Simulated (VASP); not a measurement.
**Run report: WC₆O₆, geometry relaxation (part 4 of 4)**

WC₆O₆ (13 atoms in the cell); Kohn-Sham DFT of a periodic cell, PBE with TS, VASP PAW PBE potentials, recommended, no spin polarisation (VASP 6.6.1); cutoff 520 eV, 1×1×1 k-mesh, Gaussian smearing of 0.01 eV. 

Geometry of the input (Å; fractional positions):
```
15.0000  0.0000  0.0000
0.0000  15.3000  0.0000
0.0000  0.0000  15.6000
W  0.5000  0.5000  0.5000
C  0.6373  0.5000  0.5000
C  0.3627  0.5000  0.5000
C  0.5000  0.6346  0.5000
C  0.5000  0.3654  0.5000
C  0.5000  0.5000  0.6321
C  0.5000  0.5000  0.3679
O  0.7140  0.5000  0.5000
O  0.2860  0.5000  0.5000
O  0.5000  0.7098  0.5000
O  0.5000  0.2902  0.5000
O  0.5000  0.5000  0.7058
O  0.5000  0.5000  0.2942
```

### Parts of OUTCAR, continued
```
 -----------------------------------------------------------------------------------
      7.50000      7.65000      7.80000         0.000000     -0.000000      0.000000
      9.55575      7.65000      7.80000         0.136024     -0.000000      0.000000
      5.44425      7.65000      7.80000        -0.136024     -0.000000      0.000000
      7.50000      9.70564      7.80000         0.000000      0.147970      0.000000
      7.50000      5.59436      7.80000         0.000000     -0.147970     -0.000000
      7.50000      7.65000      9.85577         0.000000     -0.000000      0.126509
      7.50000      7.65000      5.74423         0.000000     -0.000000     -0.126509
     10.71663      7.65000      7.80000        -0.122777     -0.000000      0.000000
      4.28337      7.65000      7.80000         0.122777     -0.000000     -0.000000
      7.50000     10.86664      7.80000         0.000000     -0.134265      0.000000
      7.50000      4.43336      7.80000         0.000000      0.134265      0.000000
      7.50000      7.65000     11.01657         0.000000     -0.000000     -0.113871
      7.50000      7.65000      4.58343         0.000000     -0.000000      0.113871
 -----------------------------------------------------------------------------------
    total drift:                                0.000000      0.000000     -0.000000

  FREE ENERGIE OF THE ION-ELECTRON SYSTEM (eV)
  ---------------------------------------------------
  free  energy   TOTEN  =      -107.2431202963 eV

  energy  without entropy=     -107.2431202963  energy(sigma->0) =     -107.24312030

--------------------------------------- Ionic step        9  -------------------------------------------

 number of electron      73.9999988 magnetization

 Free energy of the ion-electron system (eV)
  ---------------------------------------------------
  ext. energy  EPLUGINS =         0.00000000
  ---------------------------------------------------
  free energy    TOTEN  =      -107.05819363 eV

  energy without entropy =     -107.05819363  energy(sigma->0) =     -107.05819363

 E-fermi :  -6.1747     XC(G=0):  -0.7808     alpha+bet : -0.3741

 val. band max:       -6.2225646752   @ k =   0.0000   0.0000   0.0000
 cond. band min:      -2.7340768559   @ k =   0.0000   0.0000   0.0000
 fundamental gap:      3.4884878193
 Fermi energy:        -6.1746548616

 k-point     1 :       0.0000    0.0000    0.0000
  band No.  band energies     occupation
      1     -77.9704      2.00000
      2     -42.3683      2.00000
      3     -42.3683      2.00000
      4     -42.3683      2.00000
      5     -28.5684      2.00000
      6     -28.5508      2.00000
      7     -28.5506      2.00000
      8     -28.5505      2.00000
      9     -28.5468      2.00000
     10     -28.5467      2.00000
     11     -15.0892      2.00000
     12     -14.0304      2.00000
     13     -14.0302      2.00000
     14     -13.7515      2.00000
     15     -13.7511      2.00000
     16     -13.7511      2.00000
     17     -12.1558      2.00000
     18     -11.6150      2.00000
     19     -11.6149      2.00000
     20     -11.6148      2.00000
     21     -11.5548      2.00000
     22     -11.5546      2.00000
     23     -11.4043      2.00000
     24     -11.4043      2.00000
     25     -11.4043      2.00000
     26     -11.1881      2.00000
     27     -11.1881      2.00000
     28     -11.1880      2.00000
     29     -11.0474      2.00000
     30     -11.0473      2.00000
     31     -11.0472      2.00000
     32      -9.9546      2.00000
     33      -9.9545      2.00000
     34      -9.9544      2.00000
     35      -6.2227      2.00000
     36      -6.2226      2.00000
     37      -6.2226      2.00000
     38      -2.7341      0.00000
     39      -2.7341      0.00000
     40      -2.7340      0.00000
     41      -2.2080      0.00000
     42      -2.2079      0.00000
     43      -2.2078      0.00000
     44      -1.1424      0.00000

------------------------ aborting loop because EDIFF is reached ----------------------------------------

  Hirshfeld charges:
            ion         q(e)
   ------------------------------
      1     W        0.22437115
      2     C        0.05711435
      3     C        0.05711435
      4     C        0.05711539
      5     C        0.05711539
      6     C        0.05710077
      7     C        0.05710077
      8     O       -0.09448458
      9     O       -0.09448458
     10     O       -0.09450729
     11     O       -0.09450729
     12     O       -0.09452423
     13     O       -0.09452423

  Tkatchenko/Scheffler method for vdW energy calculation

  Number of pair interactions contributing to vdW energy:   13551

  Edisp (eV):   -0.18536

  FORCE on cell =-STRESS in cart. coord.  units (eV):
  Direction    XX          YY          ZZ          XY          YZ          ZX
  --------------------------------------------------------------------------------------
  -------------------------------------------------------------------------------------
  Total      -0.26206    -0.25398    -0.26320     0.00000     0.00000     0.00000
  in kB      -0.11728    -0.11366    -0.11779     0.00000     0.00000     0.00000
  external pressure =       -0.12 kB  Pullay stress =        0.00 kB

 VOLUME and BASIS-vectors are now :
 -----------------------------------------------------------------------------
  energy-cutoff  :      520.00
  volume of cell :     3580.20
      direct lattice vectors                 reciprocal lattice vectors
    15.000000000  0.000000000  0.000000000     0.066666667  0.000000000  0.000000000
     0.000000000 15.300000000  0.000000000     0.000000000  0.065359477  0.000000000
     0.000000000  0.000000000 15.600000000     0.000000000  0.000000000  0.064102564

 POSITION                                       TOTAL-FORCE (eV/Angst)
 -----------------------------------------------------------------------------------
      7.50000      7.65000      7.80000         0.000000      0.000000      0.000000
      9.55645      7.65000      7.80000         0.001911      0.000000     -0.000000
      5.44355      7.65000      7.80000        -0.001911      0.000000      0.000000
      7.50000      9.70640      7.80000         0.000000      0.001956     -0.000000
      7.50000      5.59360      7.80000         0.000000     -0.001956      0.000000
      7.50000      7.65000      9.85643         0.000000      0.000000      0.001744
      7.50000      7.65000      5.74357         0.000000      0.000000     -0.001744
     10.71618      7.65000      7.80000        -0.000936      0.000000      0.000000
      4.28382      7.65000      7.80000         0.000936      0.000000      0.000000
      7.50000     10.86613      7.80000         0.000000     -0.000846     -0.000000
      7.50000      4.43387      7.80000         0.000000      0.000846      0.000000
      7.50000      7.65000     11.01616         0.000000      0.000000     -0.001087
      7.50000      7.65000      4.58384         0.000000      0.000000      0.001087
 -----------------------------------------------------------------------------------
    total drift:                                0.000000      0.000000     -0.000000

  FREE ENERGIE OF THE ION-ELECTRON SYSTEM (eV)
  ---------------------------------------------------
  free  energy   TOTEN  =      -107.2435558382 eV

  energy  without entropy=     -107.2435558382  energy(sigma->0) =     -107.24355584

 reached required accuracy - stopping structural energy minimisation
```

### CONTCAR
```
WC6O6
   1.00000000000000
    15.0000000000000000    0.0000000000000000    0.0000000000000000
     0.0000000000000000   15.3000000000000007    0.0000000000000000
     0.0000000000000000    0.0000000000000000   15.5999999999999996
  W               C               O
     1     6     6
Direct
     0.5000000000000000    0.5000000000000000    0.5000000000000000
     0.6370969287670204    0.5000000000000000    0.5000000000000000
     0.3629030712329796    0.5000000000000000    0.5000000000000000
     0.5000000000000000    0.6344055055048459    0.5000000000000000
     0.5000000000000000    0.3655944944951542    0.5000000000000000
     0.5000000000000000    0.5000000000000000    0.6318224352021645
     0.5000000000000000    0.5000000000000000    0.3681775647978355
     0.7144120643651182    0.5000000000000000    0.5000000000000000
     0.2855879356348819    0.5000000000000000    0.5000000000000000
     0.5000000000000000    0.7102045906420620    0.5000000000000000
     0.5000000000000000    0.2897954093579382    0.5000000000000000
     0.5000000000000000    0.5000000000000000    0.7061643028746630
     0.5000000000000000    0.5000000000000000    0.2938356971253371

  0.00000000E+00  0.00000000E+00  0.00000000E+00
  0.00000000E+00  0.00000000E+00  0.00000000E+00
  0.00000000E+00  0.00000000E+00  0.00000000E+00
  0.00000000E+00  0.00000000E+00  0.00000000E+00
  0.00000000E+00  0.00000000E+00  0.00000000E+00
  0.00000000E+00  0.00000000E+00  0.00000000E+00
  0.00000000E+00  0.00000000E+00  0.00000000E+00
  0.00000000E+00  0.00000000E+00  0.00000000E+00
  0.00000000E+00  0.00000000E+00  0.00000000E+00
  0.00000000E+00  0.00000000E+00  0.00000000E+00
  0.00000000E+00  0.00000000E+00  0.00000000E+00
  0.00000000E+00  0.00000000E+00  0.00000000E+00
  0.00000000E+00  0.00000000E+00  0.00000000E+00
```

### Trajectory as extended XYZ (Å, eV, eV/Å), 9 frames, from step=0 to step=8
```
13
Lattice="15.0000 0.0000 0.0000 0.0000 15.3000 0.0000 0.0000 0.0000 15.6000" Properties=species:S:1:pos:R:3:forces:R:3 step=0 energy=-107.21215
W     7.5000    7.6500    7.8000    0.0000   0.0000   0.0000
C     9.5600    7.6500    7.8000   -1.1201   0.0000   0.0000
C     5.4400    7.6500    7.8000    1.1201   0.0000   0.0000
C     7.5000    9.7100    7.8000    0.0000  -1.1206   0.0000
C     7.5000    5.5900    7.8000    0.0000   1.1206   0.0000
C     7.5000    7.6500    9.8600    0.0000   0.0000  -1.1211
C     7.5000    7.6500    5.7400    0.0000   0.0000   1.1211
O    10.7100    7.6500    7.8000    1.0625   0.0000   0.0000
O     4.2900    7.6500    7.8000   -1.0625   0.0000   0.0000
O     7.5000   10.8600    7.8000    0.0000   1.0624   0.0000
O     7.5000    4.4400    7.8000    0.0000  -1.0624   0.0000
O     7.5000    7.6500   11.0100    0.0000   0.0000   1.0632
O     7.5000    7.6500    4.5900    0.0000   0.0000  -1.0632
13
Lattice="15.0000 0.0000 0.0000 0.0000 15.3000 0.0000 0.0000 0.0000 15.6000" Properties=species:S:1:pos:R:3:forces:R:3 step=1 energy=-104.76192
W     7.5000    7.6500    7.8000    0.0000   0.0000   0.0000
C     9.5060    7.6500    7.8000    8.3178   0.0000   0.0000
C     5.4940    7.6500    7.8000   -8.3178   0.0000   0.0000
C     7.5000    9.6559    7.8000    0.0000   8.3187   0.0000
C     7.5000    5.6441    7.8000    0.0000  -8.3187   0.0000
C     7.5000    7.6500    9.8059    0.0000   0.0000   8.3218
C     7.5000    7.6500    5.7941    0.0000   0.0000  -8.3218
O    10.7613    7.6500    7.8000   -7.2798   0.0000   0.0000
O     4.2387    7.6500    7.8000    7.2798   0.0000   0.0000
O     7.5000   10.9113    7.8000    0.0000  -7.2795   0.0000
O     7.5000    4.3887    7.8000    0.0000   7.2795   0.0000
O     7.5000    7.6500   11.0613    0.0000   0.0000  -7.2830
O     7.5000    7.6500    4.5387    0.0000   0.0000   7.2830
13
Lattice="15.0000 0.0000 0.0000 0.0000 15.3000 0.0000 0.0000 0.0000 15.6000" Properties=species:S:1:pos:R:3:forces:R:3 step=2 energy=-107.24345
W     7.5000    7.6500    7.8000    0.0000   0.0000   0.0000
C     9.5550    7.6500    7.8000    0.0401   0.0000   0.0000
C     5.4450    7.6500    7.8000   -0.0401   0.0000   0.0000
C     7.5000    9.7050    7.8000    0.0000   0.0397   0.0000
C     7.5000    5.5950    7.8000    0.0000  -0.0397   0.0000
C     7.5000    7.6500    9.8550    0.0000   0.0000   0.0399
C     7.5000    7.6500    5.7450    0.0000   0.0000  -0.0399
O    10.7148    7.6500    7.8000   -0.0093   0.0000   0.0000
O     4.2852    7.6500    7.8000    0.0093   0.0000   0.0000
O     7.5000   10.8648    7.8000    0.0000  -0.0098   0.0000
O     7.5000    4.4352    7.8000    0.0000   0.0098   0.0000
O     7.5000    7.6500   11.0148    0.0000   0.0000  -0.0095
O     7.5000    7.6500    4.5852    0.0000   0.0000   0.0095
13
Lattice="15.0000 0.0000 0.0000 0.0000 15.3000 0.0000 0.0000 0.0000 15.6000" Properties=species:S:1:pos:R:3:forces:R:3 step=3 energy=-107.24346
W     7.5000    7.6500    7.8000    0.0000   0.0000   0.0000
C     9.5551    7.6500    7.8000    0.0152   0.0000   0.0000
C     5.4449    7.6500    7.8000   -0.0152   0.0000   0.0000
C     7.5000    9.7051    7.8000    0.0000   0.0148   0.0000
C     7.5000    5.5949    7.8000    0.0000  -0.0148   0.0000
C     7.5000    7.6500    9.8551    0.0000   0.0000   0.0149
C     7.5000    7.6500    5.7449    0.0000   0.0000  -0.0149
O    10.7147    7.6500    7.8000    0.0137   0.0000   0.0000
O     4.2853    7.6500    7.8000   -0.0137   0.0000   0.0000
O     7.5000   10.8647    7.8000    0.0000   0.0131   0.0000
O     7.5000    4.4353    7.8000    0.0000  -0.0131   0.0000
O     7.5000    7.6500   11.0147    0.0000   0.0000   0.0135
O     7.5000    7.6500    4.5853    0.0000   0.0000  -0.0135
13
Lattice="15.0000 0.0000 0.0000 0.0000 15.3000 0.0000 0.0000 0.0000 15.6000" Properties=species:S:1:pos:R:3:forces:R:3 step=4 energy=-107.24345
W     7.5000    7.6500    7.8000    0.0000   0.0000   0.0000
C     9.5552    7.6500    7.8000   -0.0070   0.0000   0.0000
C     5.4448    7.6500    7.8000    0.0070   0.0000   0.0000
C     7.5000    9.7052    7.8000    0.0000  -0.0074   0.0000
C     7.5000    5.5948    7.8000    0.0000   0.0074   0.0000
C     7.5000    7.6500    9.8552    0.0000   0.0000  -0.0072
C     7.5000    7.6500    5.7448    0.0000   0.0000   0.0072
O    10.7146    7.6500    7.8000    0.0340   0.0000   0.0000
O     4.2854    7.6500    7.8000   -0.0340   0.0000   0.0000
O     7.5000   10.8646    7.8000    0.0000   0.0335   0.0000
O     7.5000    4.4354    7.8000    0.0000  -0.0335   0.0000
O     7.5000    7.6500   11.0146    0.0000   0.0000   0.0339
O     7.5000    7.6500    4.5854    0.0000   0.0000  -0.0339
13
Lattice="15.0000 0.0000 0.0000 0.0000 15.3000 0.0000 0.0000 0.0000 15.6000" Properties=species:S:1:pos:R:3:forces:R:3 step=5 energy=-107.24352
W     7.5000    7.6500    7.8000    0.0000   0.0000   0.0000
C     9.5557    7.6500    7.8000   -0.0095   0.0000   0.0000
C     5.4443    7.6500    7.8000    0.0095   0.0000   0.0000
C     7.5000    9.7057    7.8000    0.0000  -0.0103   0.0000
C     7.5000    5.5943    7.8000    0.0000   0.0103   0.0000
C     7.5000    7.6500    9.8557    0.0000   0.0000  -0.0093
C     7.5000    7.6500    5.7443    0.0000   0.0000   0.0093
O    10.7152    7.6500    7.8000    0.0257   0.0000   0.0000
O     4.2848    7.6500    7.8000   -0.0257   0.0000   0.0000
O     7.5000   10.8651    7.8000    0.0000   0.0257   0.0000
O     7.5000    4.4349    7.8000    0.0000  -0.0257   0.0000
O     7.5000    7.6500   11.0152    0.0000   0.0000   0.0252
O     7.5000    7.6500    4.5848    0.0000   0.0000  -0.0252
13
Lattice="15.0000 0.0000 0.0000 0.0000 15.3000 0.0000 0.0000 0.0000 15.6000" Properties=species:S:1:pos:R:3:forces:R:3 step=6 energy=-107.24356
W     7.5000    7.6500    7.8000    0.0000   0.0000   0.0000
C     9.5565    7.6500    7.8000   -0.0130   0.0000   0.0000
C     5.4435    7.6500    7.8000    0.0130   0.0000   0.0000
C     7.5000    9.7065    7.8000    0.0000  -0.0143   0.0000
C     7.5000    5.5935    7.8000    0.0000   0.0143   0.0000
C     7.5000    7.6500    9.8565    0.0000   0.0000  -0.0121
C     7.5000    7.6500    5.7435    0.0000   0.0000   0.0121
O    10.7161    7.6500    7.8000    0.0118   0.0000   0.0000
O     4.2839    7.6500    7.8000   -0.0118   0.0000   0.0000
O     7.5000   10.8661    7.8000    0.0000   0.0129   0.0000
O     7.5000    4.4339    7.8000    0.0000  -0.0129   0.0000
O     7.5000    7.6500   11.0161    0.0000   0.0000   0.0108
O     7.5000    7.6500    4.5839    0.0000   0.0000  -0.0108
13
Lattice="15.0000 0.0000 0.0000 0.0000 15.3000 0.0000 0.0000 0.0000 15.6000" Properties=species:S:1:pos:R:3:forces:R:3 step=7 energy=-107.24312
W     7.5000    7.6500    7.8000    0.0000   0.0000   0.0000
C     9.5557    7.6500    7.8000    0.1360   0.0000   0.0000
C     5.4443    7.6500    7.8000   -0.1360   0.0000   0.0000
C     7.5000    9.7056    7.8000    0.0000   0.1480   0.0000
C     7.5000    5.5944    7.8000    0.0000  -0.1480   0.0000
C     7.5000    7.6500    9.8558    0.0000   0.0000   0.1265
C     7.5000    7.6500    5.7442    0.0000   0.0000  -0.1265
O    10.7166    7.6500    7.8000   -0.1228   0.0000   0.0000
O     4.2834    7.6500    7.8000    0.1228   0.0000   0.0000
O     7.5000   10.8666    7.8000    0.0000  -0.1343   0.0000
O     7.5000    4.4334    7.8000    0.0000   0.1343   0.0000
O     7.5000    7.6500   11.0166    0.0000   0.0000  -0.1139
O     7.5000    7.6500    4.5834    0.0000   0.0000   0.1139
13
Lattice="15.0000 0.0000 0.0000 0.0000 15.3000 0.0000 0.0000 0.0000 15.6000" Properties=species:S:1:pos:R:3:forces:R:3 step=8 energy=-107.24356
W     7.5000    7.6500    7.8000    0.0000   0.0000   0.0000
C     9.5565    7.6500    7.8000    0.0019   0.0000   0.0000
C     5.4435    7.6500    7.8000   -0.0019   0.0000   0.0000
C     7.5000    9.7064    7.8000    0.0000   0.0020   0.0000
C     7.5000    5.5936    7.8000    0.0000  -0.0020   0.0000
C     7.5000    7.6500    9.8564    0.0000   0.0000   0.0017
C     7.5000    7.6500    5.7436    0.0000   0.0000  -0.0017
O    10.7162    7.6500    7.8000   -0.0009   0.0000   0.0000
O     4.2838    7.6500    7.8000    0.0009   0.0000   0.0000
O     7.5000   10.8661    7.8000    0.0000  -0.0008   0.0000
O     7.5000    4.4339    7.8000    0.0000   0.0008   0.0000
O     7.5000    7.6500   11.0162    0.0000   0.0000  -0.0011
O     7.5000    7.6500    4.5838    0.0000   0.0000   0.0011
```

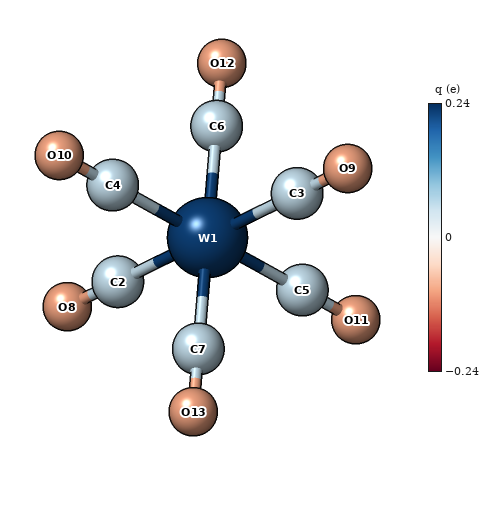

*Hirshfeld charges, as the colour of each atom (ball-and-stick view of the molecule without its box, seen at a tilt; atoms are numbered from 1 in the order of the input).*

By element: W +0.22, C +0.06 and O −0.09 e.

### Results in brief

- outcome: converged
- electrons treated: 74
- free energy: −107.2436 eV
- dispersion energy: −0.1854 eV
- Fermi energy: −6.175 eV
- gap on the k-point mesh: 3.49 eV
- final volume: 3580.20 Å³
- largest force (length of the vector) at the end: 0.002 eV/Å
- wall time: 11 min (CPU time 46 min)
- peak memory: 0.99 GiB

### Notes

Spin–orbit coupling is left out, which matters for W.

Hardware: 4 MPI ranks of Intel Xeon Platinum 8488C (Sapphire Rapids). The host was shared with other jobs.
